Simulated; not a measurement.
Geometry relaxation, with input and output: ZrHClF4

System: ZrHClF4.
Method: RKS r2SCAN/def2-SVP.

The input holds or restrains some coordinates. It belongs to a series of runs on one base structure; here: pulled along the bonds that form and break, towards end B. Figures and captions count atoms from 1; the log counts them from 0 in places.

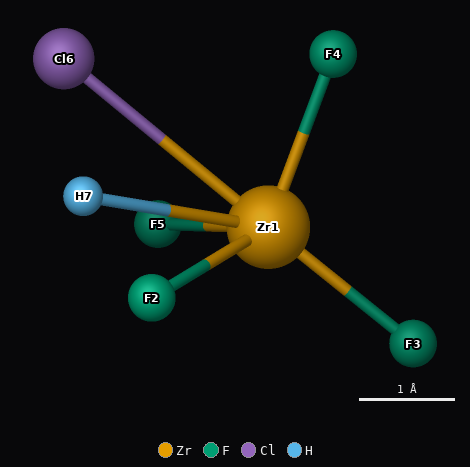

Fig. 1: The input geometry (ball-and-stick view, seen at a tilt; atoms are numbered from 1 in the order of the input). Sticks mark near contacts. Bond lengths as drawn: Cl–Zr 2.82 Å, F–Zr 1.98 to 2.33 Å and H–Zr 2.50 Å.

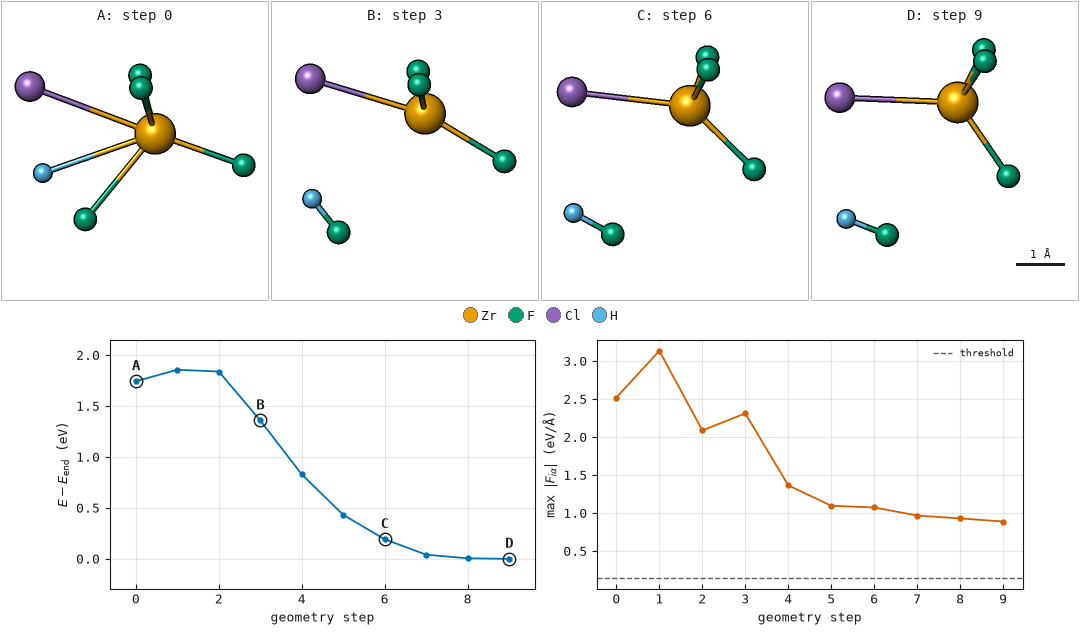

Fig. 2: Frames of the restrained relaxation (ball-and-stick view, seen at a tilt) above the curves, on which the letters mark them (the first geometry is step 0 here and step 1 in the log).

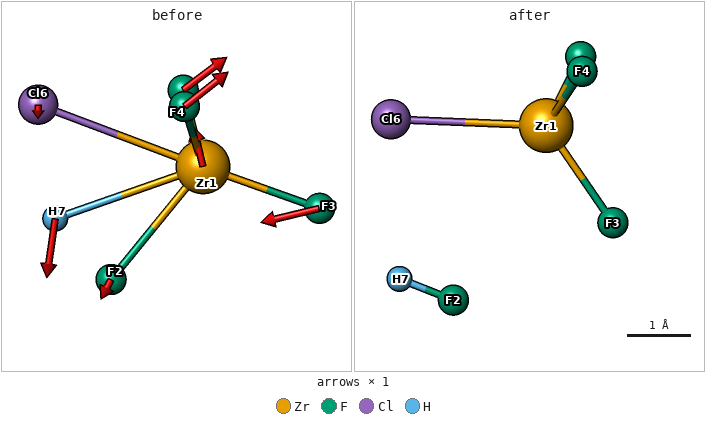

Fig. 3: Before (left) and after (right) the restrained relaxation, at one scale (ball-and-stick view, seen at a tilt). The red arrows give the displacements, at true length. The largest moves after the best rigid fit, 0.98 Å, are those of F3 and H7. By element the largest moves are F 0.98 Å, H 0.98 Å, Zr 0.68 Å, Cl 0.23 Å. Among the contacts that change: Zr1–H7 2.505 → 3.399 Å, Zr1–F2 2.330 → 3.171 Å, F2–H7 1.325 → 0.927 Å, Zr1–Cl6 2.820 → 2.486 Å. New bonds form: F2–H7 (1.33 → 0.93 Å). Bonds break: Zr1–F2 (2.33 → 3.17 Å). Among the angles that change: F3–Zr1–Cl6 178.9° → 126.8°, F4–Zr1–Cl6 70.0° → 105.9°, F3–Zr1–F4 109.5° → 105.2°. After 9 geometry steps the energy has fallen by 1.744 eV. The largest force component goes from 2.5 to 0.89 eV/Å. (Atoms are counted from 1 in the order of the input.)

The input that produced these results follows, with the program's output.

Input file:
```yaml
crystal:
  periodic: [false, false, false]
  atoms:
    - { symbol: Zr, position_ang: [0.0, 0.0, 0.0] }
    - { symbol: F, position_ang: [0.0, 0.0, 2.33] }
    - { symbol: F, position_ang: [1.8671, 0.0, -0.6593] }
    - { symbol: F, position_ang: [-0.9326, 1.6157, -0.6593] }
    - { symbol: F, position_ang: [-0.9326, -1.6157, -0.6593] }
    - { symbol: Cl, position_ang: [-2.6761, 0.0, 0.8892] }
    - { symbol: H, position_ang: [-1.3106, 0.0, 2.1347] }
basis:
  gaussian: { orbitals: def2-SVP }
hamiltonian:
  xc: r2scan
relax:
  f_tol: 0.15
  max_steps: 25
  restrain:
    - { distance: [0, 5], at: 2.52, k: 30.0 }
    - { distance: [6, 1], at: 0.92, k: 30.0 }
    - { distance: [0, 1], at: 3.18, k: 30.0 }
    - { distance: [6, 5], at: 2.57, k: 30.0 }
```

Command:
```bash
dft run input.yaml --threads 4 --pin off --max-ram 5120MiB --backend cpu --events-out ev --progress --plain --runs-dir out
```

Log:
```
The last accepted step is kept in [file] (removed where the run ends without a failure and the disk answers)
Engine: dft, aarch64-unknown-linux-gnu
Functional definition: r2SCAN
  parameter k0 = 0.174
  parameter k1 = 0.065
  parameter a1 = 4.9479
  exchange = r2scan_x(k0 = k0, k1 = k1, a1 = a1)
  correlation = r2scan_c
1123 factors; their error is unknown
mean field evaluation 1: about -24668.7916 eV, gradient 6.9e1 eV
mean field evaluation 2: about -24465.2499 eV, gradient 3.4e2 eV
mean field evaluation 4: about -24675.5365 eV, gradient 3.2e1 eV
mean field evaluation 8: about -24677.3558 eV, gradient 2.7e-1 eV
mean field evaluation 16: about -24677.3079 eV, gradient 1.7e-4 eV
mean field -24677.30786265 eV, -906.8743370724 hartree, gradient 1.2e-5 eV, S^2 0.000000; 0 other end points of the search recorded, 0 dependent functions left out
the calculation of the forces begins
reference -24677.30789414 eV, -906.8743382294 hartree; 33, 33 occupied and 77, 77 virtual orbitals, 1123 factors
relax step   1: F+E_penalty+E_count = -24677.30786265 eV  Δ(F+E_penalty+E_count) = +0.000e0 eV  max|allowed force component| = 2.521e0 eV/Å  E_restraint = 22.46323263 eV  max|allowed force component, restraints' pulls added| = 2.824e1 eV/Å  Δτ_max = 0.0000 Å  (34 SCF iters, accepted)
  distance Zr 0 - Cl 5 = 2.8200 Å
  distance H 6 - F 1 = 1.3251 Å
  distance Zr 0 - F 1 = 2.3300 Å
  distance H 6 - Cl 5 = 1.8482 Å
these checks for a lower state are left out or cut short: starts, cluster_reference, orbital_swaps, neighbouring_geometries, increment
1123 factors; their error is unknown
mean field -24677.19534797 eV, -906.8702022341 hartree, gradient 8.7e-6 eV, S^2 0.000000; 0 other end points of the search recorded, 0 dependent functions left out
[... from here on the field's lines of each further geometry are left out, up to the last ...]
relax step   2: F+E_penalty+E_count = -24677.19534797 eV  Δ(F+E_penalty+E_count) = +1.125e-1 eV  max|allowed force component| = 3.135e0 eV/Å  E_restraint = 8.68696454 eV  max|allowed force component, restraints' pulls added| = 1.789e1 eV/Å  Δτ_max = 0.1922 Å  (39 SCF iters, accepted)
relax step   3: F+E_penalty+E_count = -24677.21314665 eV  Δ(F+E_penalty+E_count) = -1.780e-2 eV  max|allowed force component| = 2.089e0 eV/Å  E_restraint = 2.02822182 eV  max|allowed force component, restraints' pulls added| = 7.269e0 eV/Å  Δτ_max = 0.1928 Å  (38 SCF iters, accepted)
relax step   4: F+E_penalty+E_count = -24677.69321461 eV  Δ(F+E_penalty+E_count) = -4.801e-1 eV  max|allowed force component| = 2.311e0 eV/Å  E_restraint = 0.12701351 eV  max|allowed force component, restraints' pulls added| = 2.586e0 eV/Å  Δτ_max = 0.1937 Å  (37 SCF iters, accepted)
relax step   5: F+E_penalty+E_count = -24678.22294732 eV  Δ(F+E_penalty+E_count) = -5.297e-1 eV  max|allowed force component| = 1.366e0 eV/Å  E_restraint = 0.03695344 eV  max|allowed force component, restraints' pulls added| = 2.562e0 eV/Å  Δτ_max = 0.1948 Å  (37 SCF iters, accepted)
relax step   6: F+E_penalty+E_count = -24678.61963685 eV  Δ(F+E_penalty+E_count) = -3.967e-1 eV  max|allowed force component| = 1.097e0 eV/Å  E_restraint = 0.02842121 eV  max|allowed force component, restraints' pulls added| = 1.850e0 eV/Å  Δτ_max = 0.1913 Å  (38 SCF iters, accepted)
relax step   7: F+E_penalty+E_count = -24678.85989945 eV  Δ(F+E_penalty+E_count) = -2.403e-1 eV  max|allowed force component| = 1.074e0 eV/Å  E_restraint = 0.02079762 eV  max|allowed force component, restraints' pulls added| = 1.231e0 eV/Å  Δτ_max = 0.1996 Å  (36 SCF iters, accepted)
relax step   8: F+E_penalty+E_count = -24679.01104582 eV  Δ(F+E_penalty+E_count) = -1.511e-1 eV  max|allowed force component| = 9.684e-1 eV/Å  E_restraint = 0.01668494 eV  max|allowed force component, restraints' pulls added| = 5.468e-1 eV/Å  Δτ_max = 0.1996 Å  (36 SCF iters, accepted)
relax step   9: F+E_penalty+E_count = -24679.04651598 eV  Δ(F+E_penalty+E_count) = -3.547e-2 eV  max|allowed force component| = 9.305e-1 eV/Å  E_restraint = 0.01859052 eV  max|allowed force component, restraints' pulls added| = 3.434e-1 eV/Å  Δτ_max = 0.1926 Å  (36 SCF iters, accepted)
the calculation of the forces begins
reference -24679.05165580 eV, -906.9384202885 hartree; 33, 33 occupied and 77, 77 virtual orbitals, 1123 factors
relax step  10: F+E_penalty+E_count = -24679.05162486 eV  Δ(F+E_penalty+E_count) = -5.109e-3 eV  max|allowed force component| = 8.896e-1 eV/Å  E_restraint = 0.01959896 eV  max|allowed force component, restraints' pulls added| = 2.408e-2 eV/Å  Δτ_max = 0.0291 Å  (31 SCF iters, accepted)
  distance Zr 0 - Cl 5 = 2.4859 Å
  distance H 6 - F 1 = 0.9269 Å
  distance Zr 0 - F 1 = 3.1707 Å
  distance H 6 - Cl 5 = 2.5667 Å
1123 factors; their error is unknown
mean field -24679.05162486 eV, -906.9384191517 hartree, gradient 1.2e-5 eV, S^2 0.000000; 1 other end points of the search recorded, 0 dependent functions left out
the calculation of the forces begins
reference -24679.05165580 eV, -906.9384202885 hartree; 33, 33 occupied and 77, 77 virtual orbitals, 1123 factors
Total energy: -24679.05165580 eV, -906.9384202885 hartree
Atom 0 at    -0.528024     0.000475    -0.414328 Å, force    -0.800474     0.007609     0.860161 eV/Å
Atom 1 at     0.046896    -0.010131     2.703766 Å, force     0.147998    -0.001432    -0.343765 eV/Å
Atom 2 at     1.276661     0.008271     0.146038 Å, force     0.018161     0.000030    -0.000092 eV/Å
Atom 3 at    -0.702010     1.501879    -1.542746 Å, force     0.007006     0.002593     0.004750 eV/Å
Atom 4 at    -0.698067    -1.508275    -1.533629 Å, force     0.007204    -0.006558     0.006160 eV/Å
Atom 5 at    -2.539506     0.008064     1.046394 Å, force     0.889604    -0.002698    -0.516694 eV/Å
Atom 6 at    -0.840750    -0.000283     2.970506 Å, force    -0.269499     0.000456    -0.010520 eV/Å
Dipole moment:    -0.086107     0.000364     0.219875 e Å
```

Trajectory as extended XYZ (Å, eV, eV/Å), 10 frames, from step=1 to step=10:
```
7
Properties=species:S:1:pos:R:3:forces:R:3 step=1 energy=-24677.30786
Zr    0.0000    0.0000    0.0000   -2.5211   0.0000  -0.0907
F     0.0000    0.0000    2.3300   -1.8847   0.0000  -2.4884
F     1.8671    0.0000   -0.6593   -1.9409   0.0000   0.7552
F    -0.9326    1.6157   -0.6593    2.0640  -1.6890   0.3241
F    -0.9326   -1.6157   -0.6593    2.0640   1.6890   0.3241
Cl   -2.6761    0.0000    0.8892    2.0011   0.0000   2.0902
H    -1.3106    0.0000    2.1347    0.2176   0.0000  -0.9146
7
Properties=species:S:1:pos:R:3:forces:R:3 step=2 energy=-24677.19535
Zr   -0.0929    0.0000   -0.1498   -0.9992   0.0000   1.4774
F    -0.0541    0.0000    2.4960   -3.1350   0.0000  -2.4387
F     1.8366    0.0000   -0.6505   -1.9749   0.0000   0.5824
F    -0.9189    1.6152   -0.6676    1.1453   0.0097  -0.6668
F    -0.9189   -1.6152   -0.6676    1.1453  -0.0097  -0.6668
Cl   -2.6841    0.0000    0.7714    1.6060   0.0000   1.3265
H    -1.1525    0.0000    2.2441    2.2126   0.0000   0.3860
7
Properties=species:S:1:pos:R:3:forces:R:3 step=3 energy=-24677.21315
Zr   -0.1795    0.0000   -0.2621    0.4151   0.0000   2.0209
F    -0.1063    0.0000    2.6297    0.3501   0.0000  -1.1768
F     1.7956    0.0000   -0.6405   -2.0888   0.0000   0.5302
F    -0.9072    1.6361   -0.6940    0.4526   1.4241  -1.2051
F    -0.9072   -1.6361   -0.6940    0.4526  -1.4241  -1.2051
Cl   -2.6675    0.0000    0.6601    1.2677   0.0000   0.9142
H    -1.0128    0.0000    2.3769   -0.8494   0.0000   0.1217
7
Properties=species:S:1:pos:R:3:forces:R:3 step=4 energy=-24677.69321
Zr   -0.2692    0.0000   -0.3275   -0.7479   0.0000   1.2965
F    -0.0941    0.0000    2.7651    1.9707   0.0000  -0.5284
F     1.6624    0.0000   -0.6056   -0.9765   0.0000   0.4077
F    -0.8496    1.7187   -0.8267    0.5446   0.2806  -0.8459
F    -0.8496   -1.7187   -0.8267    0.5446  -0.2806  -0.8459
Cl   -2.6088    0.0000    0.6303    0.9758   0.0000   0.7624
H    -0.9759    0.0000    2.5670   -2.3113   0.0000  -0.2465
7
Properties=species:S:1:pos:R:3:forces:R:3 step=5 energy=-24678.22295
Zr   -0.3534    0.0000   -0.3562   -0.8482   0.0000   0.9410
F    -0.0459    0.0000    2.7913   -1.3655   0.0000  -0.8778
F     1.5627    0.0000   -0.5220   -0.4773   0.0000   0.4383
F    -0.7684    1.7365   -1.0029    0.2649  -0.3554  -0.5143
F    -0.7684   -1.7365   -1.0029    0.2649   0.3554  -0.5143
Cl   -2.6055    0.0000    0.7358    1.0627   0.0000   0.4127
H    -1.0058    0.0000    2.7328    1.0986   0.0000   0.1145
7
Properties=species:S:1:pos:R:3:forces:R:3 step=6 energy=-24678.61964
Zr   -0.4181    0.0000   -0.3845   -0.6629   0.0000   0.7437
F    -0.0537    0.0000    2.7515   -0.7939   0.0000  -0.4715
F     1.4981    0.0000   -0.3833   -0.4825   0.0000   0.4440
F    -0.7190    1.7016   -1.1843    0.0764  -0.5805  -0.2344
F    -0.7190   -1.7016   -1.1843    0.0764   0.5805  -0.2344
Cl   -2.5793    0.0000    0.8793    1.0972   0.0000  -0.0399
H    -0.9938    0.0000    2.8817    0.6894   0.0000  -0.2073
7
Properties=species:S:1:pos:R:3:forces:R:3 step=7 energy=-24678.85990
Zr   -0.4564   -0.0002   -0.3878   -0.6798  -0.0077   0.6421
F    -0.0157   -0.0092    2.7466   -0.4597   0.0164  -0.4360
F     1.4418    0.0014   -0.1918   -0.3856   0.0010   0.3143
F    -0.7225    1.6314   -1.3216    0.0567  -0.4551  -0.0870
F    -0.7197   -1.6321   -1.3219    0.0545   0.4579  -0.0857
Cl   -2.5703   -0.0003    0.9414    1.0742   0.0035  -0.1898
H    -0.9420    0.0089    2.9112    0.3397  -0.0160  -0.1579
7
Properties=species:S:1:pos:R:3:forces:R:3 step=8 energy=-24679.01105
Zr   -0.5006   -0.0010   -0.4048   -0.6314   0.0058   0.8114
F     0.0115   -0.0044    2.7259   -0.0883   0.0030  -0.3643
F     1.3579    0.0018   -0.0107   -0.2452  -0.0012   0.1514
F    -0.7075    1.5569   -1.4543    0.0001  -0.1782  -0.0389
F    -0.7054   -1.5586   -1.4551   -0.0013   0.1752  -0.0381
Cl   -2.5500    0.0014    1.0122    0.9684  -0.0011  -0.4089
H    -0.8907    0.0040    2.9628   -0.0023  -0.0034  -0.1126
7
Properties=species:S:1:pos:R:3:forces:R:3 step=9 energy=-24679.04652
Zr   -0.5408    0.0001   -0.4137   -0.4324  -0.0048   0.8891
F     0.0629   -0.0177    2.7015    0.0169   0.0056  -0.3326
F     1.2712    0.0055    0.1613   -0.3111   0.0025  -0.1183
F    -0.6976    1.5137   -1.5327   -0.0065  -0.0798   0.0425
F    -0.6918   -1.5171   -1.5286   -0.0088   0.0789   0.0424
Cl   -2.5564    0.0028    1.0423    0.9305   0.0044  -0.5148
H    -0.8323    0.0127    2.9459   -0.1887  -0.0067  -0.0084
7
Properties=species:S:1:pos:R:3:forces:R:3 step=10 energy=-24679.05163
Zr   -0.5280    0.0005   -0.4143   -0.8005   0.0076   0.8602
F     0.0469   -0.0101    2.7038    0.1480  -0.0014  -0.3438
F     1.2767    0.0083    0.1460    0.0182   0.0000  -0.0001
F    -0.7020    1.5019   -1.5427    0.0070   0.0026   0.0047
F    -0.6981   -1.5083   -1.5336    0.0072  -0.0066   0.0062
Cl   -2.5395    0.0081    1.0464    0.8896  -0.0027  -0.5167
H    -0.8407   -0.0003    2.9705   -0.2695   0.0005  -0.0105
```

Results in brief:

| quantity | value |
| --- | --- |
| outcome | converged under the restraints of the input |
| total energy | −24679.0517 eV |
| mean-field energy | −24679.0517 eV |
| largest force (length of the vector) at the end, held atoms and coordinates included | 1.175 eV/Å |
| hardware | 4 threads of Arm Neoverse V2, 24 GiB of memory available, shared host |
| wall time | 26 s (CPU time 97 s) |
| peak memory | 0.2 GiB |
